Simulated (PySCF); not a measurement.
# C4H8OSe: a tour of settings, part 2 of 2

PySCF 2.14.0. Atoms count from 0.

### 5 TDDFT and polarisability: HF/def2-SVPD in benzene

Job settings and geometry (Å):

```
{"job": {"kind": "uv", "xc": "HF", "basis": "def2-SVPD", "solvent": "benzene", "nstates": 25, "ntriplets": 2, "tda": true, "scf": {"conv": 1e-07}}, "charge": 0, "multiplicity": 1}
C      1.096074    -0.843178     0.208247
C      1.473039     0.625949     0.087058
Se     0.243994     1.545422    -1.146940
C     -1.339297     0.858161    -0.198475
C     -1.238729    -0.650511    -0.027849
O     -0.167604    -1.055130     0.791110
H      1.805863    -1.348919     0.869799
H      1.136578    -1.318875    -0.784681
H      1.402343     1.124372     1.055270
H      2.479851     0.735472    -0.313735
H     -2.213642     1.125011    -0.790755
H     -1.383061     1.354348     0.772486
H     -1.157784    -1.130741    -1.016102
H     -2.138303    -1.021854     0.472400
```

With the program's defaults for keys left out, this is: TDA HF/def2-SVPD, vertical, IEF-PCM benzene (non-equilibrium linear response), core orbitals frozen in the response.

The log of the run:

```text
final grid: 112096 points
cycle   1  E = -2630.2524785917  dE =  2.850e-01  |g| = 6.155e-01  |ddm| = 4.662e+00
cycle   2  E = -2630.3398271606  dE = -8.735e-02  |g| = 3.430e-01  |ddm| = 1.132e+00
cycle   3  E = -2630.3647390596  dE = -2.491e-02  |g| = 6.960e-02  |ddm| = 4.906e-01
cycle   4  E = -2630.3664660487  dE = -1.727e-03  |g| = 1.470e-02  |ddm| = 1.760e-01
cycle   5  E = -2630.3665489311  dE = -8.288e-05  |g| = 4.760e-03  |ddm| = 3.751e-02
cycle   6  E = -2630.3665602980  dE = -1.137e-05  |g| = 1.558e-03  |ddm| = 1.395e-02
cycle   7  E = -2630.3665620523  dE = -1.754e-06  |g| = 5.078e-04  |ddm| = 6.484e-03
cycle   8  E = -2630.3665622484  dE = -1.961e-07  |g| = 1.355e-04  |ddm| = 2.103e-03
cycle   9  E = -2630.3665622625  dE = -1.412e-08  |g| = 3.977e-05  |ddm| = 5.358e-04
converged SCF energy = -2630.3665622625

Static polarisability (au): isotropic 85.649, principal 73.478 90.494 92.976

Singlet excitations
state   eV       nm        f      main configurations
  1   5.1355    241.4   0.00001   H->L 0.48, H->L+9 0.25, H->L+7 0.16
  2   6.2941    197.0   0.06254   H->L+1 0.78
  3   6.9798    177.6   0.10607   H->L+2 0.79, H->L+5 0.08
  4   7.4095    167.3   0.12147   H->L+3 0.55, H->L+5 0.21
  5   7.7010    161.0   0.00059   H->L 0.50, H->L+9 0.19, H->L+7 0.16
  6   8.0654    153.7   0.18986   H-1->L 0.50, H-1->L+9 0.15, H-1->L+7 0.13
  7   8.2625    150.1   0.01285   H->L+8 0.40, H->L+1 0.16, H->L+10 0.14
  8   8.5394    145.2   0.12072   H->L+3 0.31, H->L+5 0.30
  9   8.6689    143.0   0.29454   H-1->L+1 0.69
 10   8.7417    141.8   0.24438   H->L+4 0.50, H->L+9 0.20, H->L+14 0.17
 11   9.0392    137.2   0.15431   H->L+6 0.52, H->L+10 0.10, H->L+12 0.08
 12   9.2324    134.3   0.10559   H-2->L 0.54, H-2->L+7 0.10, H->L+6 0.09
 13   9.2575    133.9   0.00503   H->L+7 0.50, H->L+9 0.18, H->L+4 0.16
 14   9.3025    133.3   0.00934   H-1->L+2 0.67
 15   9.5885    129.3   0.01186   H-1->L+3 0.33, H-1->L+2 0.11, H->L+8 0.11
 16   9.6483    128.5   0.02273   H-1->L+3 0.36, H->L+10 0.14, H->L+8 0.10
 17   9.8016    126.5   0.02126   H-3->L+3 0.20, H-1->L+5 0.13, H->L+10 0.13
 18   9.8054    126.4   0.00222   H-1->L+4 0.22, H-2->L+3 0.17, H-1->L 0.13
 19   9.8629    125.7   0.38405   H-2->L+1 0.35, H-2->L+10 0.11, H-2->L+8 0.08
 20   9.9058    125.2   0.03472   H->L+12 0.37, H->L+6 0.11
 21  10.1127    122.6   0.00155   H-3->L 0.22, H-2->L+1 0.19, H->L+14 0.10
 22  10.2199    121.3   0.02487   H-3->L+3 0.24, H-1->L+5 0.24
 23  10.2900    120.5   0.11111   H-3->L 0.34, H->L+14 0.21, H-2->L+2 0.10
 24  10.4023    119.2   0.04439   H-2->L+2 0.35, H->L+14 0.21
 25  10.4433    118.7   0.18208   H-3->L+2 0.41, H-3->L+6 0.18, H-1->L+6 0.09

Triplet excitations (Tamm-Dancoff, eV): 4.5187 5.6663
```

Run time: 12 s. Hardware: 1 thread of AMD EPYC 7R13, shared host; peak memory 0.85 GiB.

The orbitals next to the gap, with their largest atomic shares:

| orbital | eV | atoms |
| --- | --- | --- |
| HOMO−3 | -12.05 | O5 45 %, C4 10 %, C0 10 % |
| HOMO−2 | -11.98 | Se2 28 %, C1 19 %, C3 19 % |
| HOMO−1 | -10.95 | Se2 45 %, C1 13 %, C3 13 % |
| HOMO | -8.77 | Se2 73 %, C3 8 %, C1 8 % |
| LUMO | 2.05 | Se2 86 % |
| LUMO+1 | 2.10 | Se2 91 % |
| LUMO+2 | 2.56 | Se2 70 %, H11 5 %, H8 5 % |

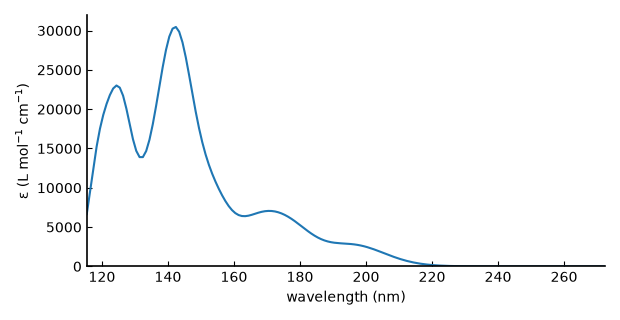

Absorption spectrum: each of the 25 states is a Gaussian band of 0.4 eV half-width at 1/e. Beyond the last state computed it falls off for lack of states.

Ground-state properties from the same run:

| property | computed |
| --- | --- |
| dipole moment (D) | 0.58 |
| polarisability (Å³) | 12.69 |
| HOMO–LUMO gap (eV) | 10.81 |
| −ε(HOMO) (eV) | 8.76 |

### 6 Spin-spin couplings: wB97X-D/pcSseg-0

The job, as its differences from that of step 5:

```diff
@@ -1,2 +1,2 @@
-{"job": {"kind": "uv", "xc": "HF", "basis": "def2-SVPD", "solvent": "benzene", "nstates": 25, "ntriplets": 2, "tda": true, "scf": {"conv": 1e-07}}, "charge": 0, "multiplicity": 1}
+{"job": {"kind": "j", "xc": "wB97X-D", "basis": "pcSseg-0", "scf": {"aux": "def2-universal-jkfit", "guess": "vsap"}}, "charge": 0, "multiplicity": 1}
 C      1.096074    -0.843178     0.208247
```

Level: wB97X-D/pcSseg-0 indirect spin-spin coupling, non-relativistic, gas phase.

The log of the run:

```text
final grid: 112096 points
cycle   1  E = -2629.3458132754  dE = -3.269e-01  |g| = 2.262e+00  |ddm| = 7.236e+00
cycle   2  E = -2628.6802653413  dE =  6.655e-01  |g| = 2.857e+00  |ddm| = 7.359e+00
cycle   3  E = -2630.7373831869  dE = -2.057e+00  |g| = 2.368e-01  |ddm| = 4.427e+00
cycle   4  E = -2630.7523479142  dE = -1.496e-02  |g| = 1.656e-01  |ddm| = 7.541e-01
cycle   5  E = -2630.7576382697  dE = -5.290e-03  |g| = 4.117e-02  |ddm| = 1.993e-01
cycle   6  E = -2630.7581139907  dE = -4.757e-04  |g| = 1.244e-02  |ddm| = 7.673e-02
cycle   7  E = -2630.7581715333  dE = -5.754e-05  |g| = 2.595e-03  |ddm| = 3.433e-02
cycle   8  E = -2630.7581761555  dE = -4.622e-06  |g| = 1.098e-03  |ddm| = 1.260e-02
cycle   9  E = -2630.7581765392  dE = -3.837e-07  |g| = 1.869e-04  |ddm| = 2.311e-03
cycle  10  E = -2630.7581765577  dE = -1.846e-08  |g| = 3.025e-05  |ddm| = 6.146e-04
cycle  11  E = -2630.7581765585  dE = -8.222e-10  |g| = 5.937e-06  |ddm| = 1.741e-04
converged SCF energy = -2630.7581765585

Indirect spin-spin couplings (Hz)
  i      j    bonds     total        FC       PSO       DSO        SD
  0 C    1 C    1     77.392    77.756    -0.696     0.332         -
  0 C    3 C    3      1.634     1.647    -0.045     0.032         -
  0 C    4 C    2     -4.508    -4.239    -0.295     0.026         -
  0 C    5 O    1     23.277    24.063    -0.614    -0.172         -
  0 C    6 H    1    155.317   153.546     0.565     1.206         -
  0 C    7 H    1    138.914   137.017     0.577     1.319         -
  0 C    8 H    2     -5.697    -5.846     0.002     0.147         -
  0 C    9 H    2     -3.239    -3.428     0.055     0.134         -
  0 C   10 H    4     -0.721    -0.459     0.105    -0.367         -
  0 C   11 H    4      0.282     0.314     0.044    -0.076         -
  0 C   12 H    3      3.131     2.938    -0.014     0.208         -
  0 C   13 H    3      8.181     8.552     0.134    -0.505         -
  1 C    3 C    2     -1.645    -1.849     0.171     0.033         -
  1 C    4 C    3      1.662     1.675    -0.045     0.032         -
  1 C    5 O    2     -4.151    -4.200     0.085    -0.037         -
  1 C    6 H    2     -2.463    -2.685     0.096     0.126         -
  1 C    7 H    2     -4.155    -4.349    -0.018     0.211         -
  1 C    8 H    1    146.122   143.684     1.041     1.397         -
  1 C    9 H    1    144.002   141.577     1.072     1.353         -
  1 C   10 H    3      3.658     4.026     0.181    -0.549         -
  1 C   11 H    3      1.077     0.863     0.058     0.157         -
  1 C   12 H    4      1.048     1.031     0.071    -0.054         -
  1 C   13 H    4     -1.029    -0.835     0.138    -0.333         -
  3 C    4 C    1     77.071    77.435    -0.696     0.332         -
  3 C    5 O    2     -4.164    -4.214     0.087    -0.037         -
  3 C    6 H    4     -1.056    -0.861     0.138    -0.333         -
  3 C    7 H    4      1.034     1.017     0.070    -0.053         -
  3 C    8 H    3      1.084     0.869     0.058     0.156         -
  3 C    9 H    3      3.665     4.032     0.181    -0.548         -
  3 C   10 H    1    143.854   141.428     1.072     1.353         -
  3 C   11 H    1    146.167   143.727     1.042     1.397         -
  3 C   12 H    2     -4.149    -4.342    -0.017     0.210         -
  3 C   13 H    2     -2.508    -2.730     0.096     0.126         -
  4 C    5 O    1     23.252    24.042    -0.618    -0.172         -
  4 C    6 H    3      8.184     8.556     0.134    -0.505         -
  4 C    7 H    3      3.136     2.942    -0.014     0.208         -
  4 C    8 H    4      0.282     0.314     0.045    -0.077         -
  4 C    9 H    4     -0.711    -0.449     0.105    -0.367         -
  4 C   10 H    2     -3.189    -3.378     0.055     0.133         -
  4 C   11 H    2     -5.674    -5.823     0.001     0.148         -
  4 C   12 H    1    139.120   137.226     0.577     1.318         -
  4 C   13 H    1    155.158   153.388     0.564     1.206         -
  5 O    6 H    2    -12.772   -12.075    -0.662    -0.035         -
  5 O    7 H    2     -2.593    -2.098    -0.493    -0.002         -
  5 O    8 H    3     -1.058    -0.864    -0.089    -0.106         -
  5 O    9 H    3     -3.554    -3.774     0.024     0.197         -
  5 O   10 H    3     -3.558    -3.778     0.023     0.197         -
  5 O   11 H    3     -1.054    -0.860    -0.088    -0.106         -
  5 O   12 H    2     -2.573    -2.078    -0.493    -0.003         -
  5 O   13 H    2    -12.739   -12.041    -0.662    -0.035         -
  6 H    7 H    2    -10.849   -10.297     0.822    -1.374         -
  6 H    8 H    3      2.250     2.060     0.042     0.148         -
  6 H    9 H    3      2.316     2.084     0.039     0.193         -
  6 H   10 H    5     -0.393     0.763     0.681    -1.836         -
  6 H   11 H    5     -0.607     0.035     0.406    -1.049         -
  6 H   12 H    4     -1.192    -0.349     0.579    -1.422         -
  6 H   13 H    4     -1.682    -0.526     0.679    -1.835         -
  7 H    8 H    3      6.018     7.268     0.974    -2.224         -
  7 H    9 H    3      1.444     1.046    -0.000     0.398         -
  7 H   10 H    5     -0.731    -0.000     0.388    -1.120         -
  7 H   11 H    5     -0.938    -0.034     0.561    -1.465         -
  7 H   12 H    4      1.713     0.144    -0.994     2.564         -
  7 H   13 H    4     -1.197    -0.352     0.580    -1.425         -
  8 H    9 H    2    -10.513   -10.265     0.915    -1.163         -
  8 H   10 H    4     -1.514    -0.390     0.507    -1.631         -
  8 H   11 H    4      1.199    -0.003    -0.623     1.825         -
  8 H   12 H    5     -0.939    -0.035     0.561    -1.465         -
  8 H   13 H    5     -0.606     0.035     0.405    -1.046         -
  9 H   10 H    4     -1.131     0.690     0.699    -2.520         -
  9 H   11 H    4     -1.518    -0.395     0.507    -1.631         -
  9 H   12 H    5     -0.729     0.003     0.389    -1.120         -
  9 H   13 H    5     -0.388     0.767     0.681    -1.836         -
 10 H   11 H    2    -10.536   -10.290     0.914    -1.161         -
 10 H   12 H    3      1.445     1.049     0.001     0.395         -
 10 H   13 H    3      2.303     2.075     0.042     0.186         -
 11 H   12 H    3      6.024     7.274     0.974    -2.224         -
 11 H   13 H    3      2.257     2.064     0.039     0.154         -
 12 H   13 H    2    -10.818   -10.261     0.824    -1.380         -
```

Run time: 14 s. Hardware: 1 thread of AMD EPYC 7R13, shared host; peak memory 0.61 GiB.

This basis has no tight s functions, so the Fermi-contact terms are rough.

Key values: J(C0,H6) 147.1 Hz, J(C1,H8) 145.0 Hz, J(C0,C1) 77.2 Hz (means over like pairs).

### 7 Comparing the runs: spin-spin couplings

Couplings (Hz), each a mean over the pairs like the one named, with basis size and wall time:

| run | C1–H8 | C0–H6 | C0–C1 | C0–O5 | H6–H7 | H8–H9 | O5–H6 | functions | time |
| --- | --- | --- | --- | --- | --- | --- | --- | --- | --- |
| BP86/6-31G* in dimethylsulfoxide | 150.6 | 150.6 | 45.8 | 17.5 | -13.3 | -13.0 | -7.2 | 118 | 10 s |
| X3LYP/6-31G in acetonitrile | 161.0 | 164.3 | 45.3 | 18.9 | -17.9 | -17.4 | -8.0 | 88 | 9.6 s |
| wB97X-D/pcSseg-0 | 145.0 | 147.1 | 77.2 | 23.3 | -10.8 | -10.5 | -7.7 | 86 | 14 s |

### 8 Summary of results

The summary covers parts 1 to 2.

| quantity | value |
| --- | --- |
| 13C shifts against TMS (HCTH407/pcSseg-1, means over atoms taken as alike) | 75.3, 33.6 ppm |
| 1H shifts against TMS (HCTH407/pcSseg-1, means over atoms taken as alike) | 4.21, 2.54 ppm |
| 77Se shifts against Me2Se (HCTH407/pcSseg-1) | 174 ppm |
| 17O shifts against H2O (HCTH407/pcSseg-1) | 71.2 ppm |
| potential on the surface of density 0.002 e/bohr³, 1st and 99th percentile | -1.24 V and 0.89 V |
| largest coupling of the table (BP86/6-31G*) | 1J(C,H) C1–H8, 150.6 Hz (mean over like pairs) |
| lowest singlet (HF/def2-SVPD) | 5.14 eV (241 nm), f = 0.000 |
| brightest single state of those computed | state 19, 9.86 eV, f = 0.384 |
| lowest triplet | 4.52 eV |
| range of J(C1,H8), mean over like pairs | 145.0 to 161.0 Hz |

Single values in the summary come from the first sound run of each kind (HCTH407/pcSseg-1; BP86/6-31G*; HF/def2-SVPD), which need not be the best level. C0, C4 (mean) (sp3 CH2 bonded to O) lies farthest downfield among carbon, at 75.3 ppm; deshielded by the electronegative neighbour. The most deshielded hydrogen is H6, H7, H12, H13 (mean) (hydrogen on an sp3 CH2 bonded to O), at 4.21 ppm: its carbon carries O, which withdraws density. At HCTH407/pcSseg-1: The widest tensor belongs to Se2: span 729 ppm, with a paramagnetic part of -1571 ppm. At HCTH407/pcSseg-1, counted by nearest atom on the grid, the HOMO lies on Se2 77 %, the LUMO on Se2 50 %; C1, C3 about 12 % each. In the run at BP86/6-31G*, the largest coupling of the table is C1–H8 (mean over like pairs), 150.6 Hz, of which the Fermi-contact term gives 149.0 Hz. Couplings across rotatable bonds belong to this one conformer; where others are populated, the observed values are averages. The first singlet state (HOMO→LUMO 0.48, HOMO→LUMO+9 0.25) lies at 5.14 eV and is dark; of the 25 states computed, the strongest absorption comes from state 19 at 9.86 eV (the last state computed absorbs too, and its partners may lie past the list). The lowest triplet lies 0.62 eV below the lowest singlet. The coupling C1–H8, as a mean over pairs of its kind, runs from 145.0 Hz (wB97X-D/pcSseg-0) to 161.0 Hz (X3LYP/6-31G in acetonitrile). Spin-orbit coupling is left out, which matters for shieldings and couplings at and beside the heavy atoms. Couplings from bases without tight functions are rough.
